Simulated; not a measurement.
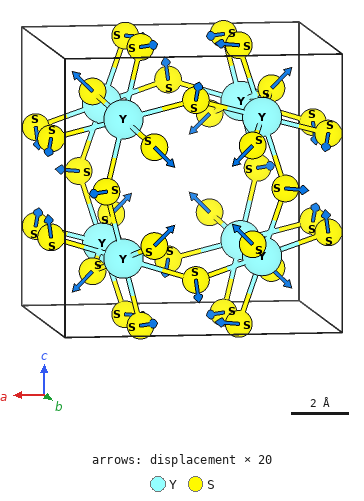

A relaxation of crystalline YS3 (a generated structure, set up in Im-3m) (coarse preliminary run). The starting structure is drawn; blue arrows show the displacements (the part carried along by the change of the cell is left out), magnified 20 times.

Style: ball-and-stick. Shown: the conventional cell (2 times the calculation's cell), from a free direction. Lengths and directions refer to the drawn axes.

Computed with DFT PBE, scalar-relativistic, plane waves, PAW. (plane-wave cutoff 420 eV; k-point mesh 4 × 4 × 4; occupations gaussian; smearing width 0.1 eV; no spin polarisation; cell and atoms relaxed; force threshold 0.04 eV/Å; at most 70 steps)

### Atoms of which element are displaced furthest, and by how much?

Sulfur: up to 0.053 Å, against 0.000 Å for yttrium.

### What did the optimiser do to the structure, and how much energy did it gain?

Over 1 accepted move (3 points after the start) the energy falls by 5.4 meV per atom. The largest force component goes from 0.12 to 0.023 eV/Å. The pressure goes from −0.52 to 0.02 GPa. The line search rejected the trial step at point 1 of the run. The SCF was repeated once at an unchanged geometry on a basis and grid sized afresh for the cell, which shifted the energy by less than 0.05 meV per atom at most. The largest moves relative to the cell, 0.053 Å, are those of S atoms. Y stays in place. Cell: a = b = c 9.978 → 9.886 Å (−0.9 %). Volume −2.7 %. Near-neighbour distances that change, for instance: S–Y 2.697 → 2.693 Å. Bond angles that change, for instance: Y–S–Y 135.3° → 133.2°. The space group stays Im-3m (No. 229). Cost: 2.7 min on 1 thread of Intel(R) Xeon(R) Processor @ 2.50GHz (Skylake/Cascade Lake), on a shared host, peak memory 0.79 GiB.
